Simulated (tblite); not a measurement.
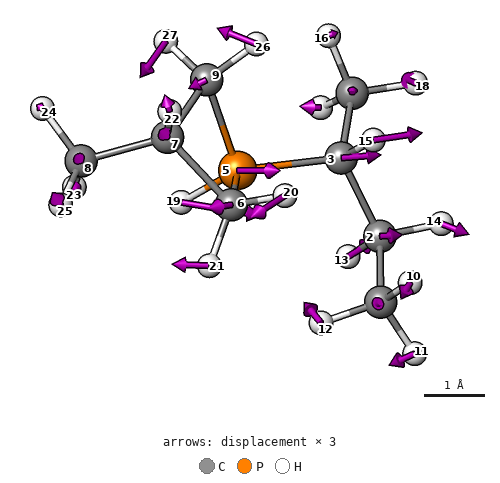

This is a relaxation of C8H18P (charge +1). The starting structure is drawn; purple arrows show the displacements, magnified 3 times. The two geometries are superimposed by the best rigid fit.

A ball-and-stick model, seen at a tilt.

Method: tblite 0.8.0, GFN2-xTB geometry optimisation, gas phase. 

Which element moves most?

Hydrogen: up to 0.46 Å, against 0.29 Å for phosphorus.

What did the optimiser do to the structure, and how much energy did it gain?

After 81 geometry steps the energy has fallen by 14.2 kcal/mol. An H atom moves most after the best rigid fit: 0.46 Å. Largest moves by element: H 0.46 Å, P 0.29 Å, C 0.23 Å. Among the contacts that change: C–P 1.789 → 1.834 Å, H–P 1.413 → 1.382 Å, C–C 1.556 → 1.530 Å, C–P 1.801 → 1.822 Å. Bond angles that change, for instance: C–P–C 107.9° → 125.7°, C–P–H 123.3° → 108.6°, C–P–C 106.5° → 117.6°. Cost: 0.53 s on 1 thread of AMD EPYC 9R45 96-Core Processor, on a shared host.
